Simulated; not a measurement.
**GaAs: single-point calculation**

System: GaAs (slab, 2 atoms in the cell).
Method: DFT, LDA, plane waves, PAW, PAW set soft_1, Ueff = 4 eV on Ga f.

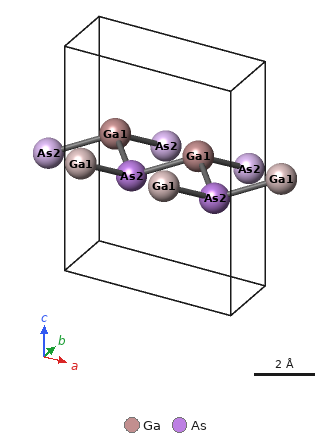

Fig. 1: The input geometry (ball-and-stick view of the 2 × 1 repeat of the cell, with the vacuum cut short, seen slightly off an axis; neighbours outside the cell are drawn fainter; atoms are numbered from 1 in the order of the input). An atom can appear more than once, as a periodic image.

### Input
```yaml
crystal:
  lattice:
    - [4.087, 0.0, 0.0]
    - [-2.0435, 3.5394458253, 0.0]
    - [0.0, 0.0, 28.0]
  atoms:
    - { symbol: Ga, position: [0.3333333333, 0.6666666667, 0.5153035714] }
    - { symbol: As, position: [0.6666666667, 0.3333333333, 0.4846964286] }
  periodic: [true, true, false]
basis:
  ecutwfc: 420
kpoints:
  mp_grid: { grid: [12, 12, 1] }
hamiltonian:
  xc: lda
  pseudopotentials: { kind: paw, paw: { folder: soft_1 } }
  hubbard: { sites: [{ species: Ga, l: f, u_eff: 4.0 }] }
scf:
  occupations: { method: gaussian, width: 0.02 }
  max_iter: 75
output:
  forces: true
  eigenvalues: true
  stress: true
```

Run on 1 thread of Arm Neoverse V1, 24 GiB of memory available, shared host.

Command:
```bash
dft run input.yaml --threads 1 --pin off --max-ram 3072MiB --backend cpu --events-out ev --progress --plain --runs-dir out
```

### Output
```
Error: inconsistent input (hamiltonian.hubbard.sites[].l, hamiltonian.hubbard.sites[].shell): the file of Ga doesn't list 4f, and it can't be added: PBE doesn't bind the shell 4f of the free atom, whose level lies at +1.02 eV. Type an atom or ion with it (hamiltonian.pseudopotentials.projection_atoms), take another file or name another shell
```

### Outcome

| quantity | value |
| --- | --- |
| outcome | refused by the program |

This input holds a deliberate fault: a U on a shell that isn't there (`hamiltonian.hubbard`). The program refused the input: “inconsistent input (hamiltonian.hubbard.sites[].l, hamiltonian.hubbard.sites[].shell): the file of Ga doesn't list 4f, and it can't be added: PBE doesn't bind the shell 4f of the free atom, whose level lies at +1.02 eV …”

Run time: the run behind this (2 atoms in its input) lasted 0.22 s of wall time on one thread of Arm Neoverse V1. The machine was shared, and the program was a development build.
